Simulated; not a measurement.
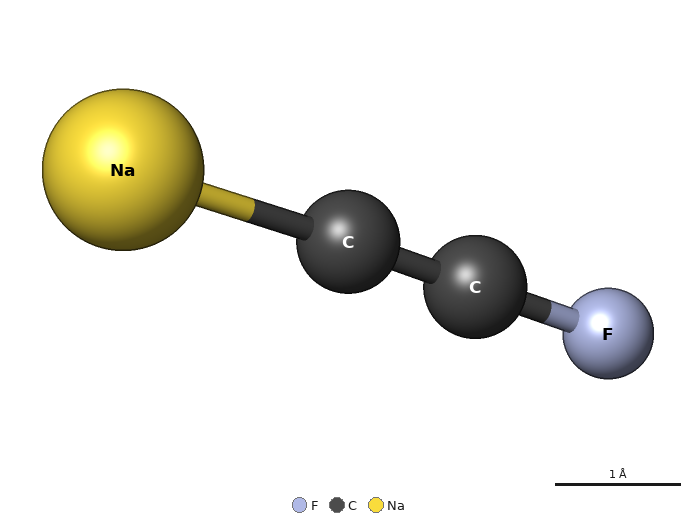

The picture shows a molecular structure as a ball-and-stick model.

The geometry was computed by an optimisation with PBE-D4/def2-SVP. No frequency run is at hand to confirm it as a minimum.

**Count the atoms of each element.**

C2FNa, 4 atoms: 2 carbon, 1 fluorine and 1 sodium.

**How many atoms are distinct by symmetry?**

4: 1 F, 1 C, 1 C, 1 Na.

**Count the bonded pairs by element.**

1 C–F, 1 C–C, 1 C–Na. Sticks follow a distance rule.

**Give the symmetry (Schoenflies symbol).**

C∞v.

Run time: the run behind this (4 atoms in its input) took 11 s on 2 threads of Arm Neoverse V1. The host was shared, so the time is rough. The program was a development build.
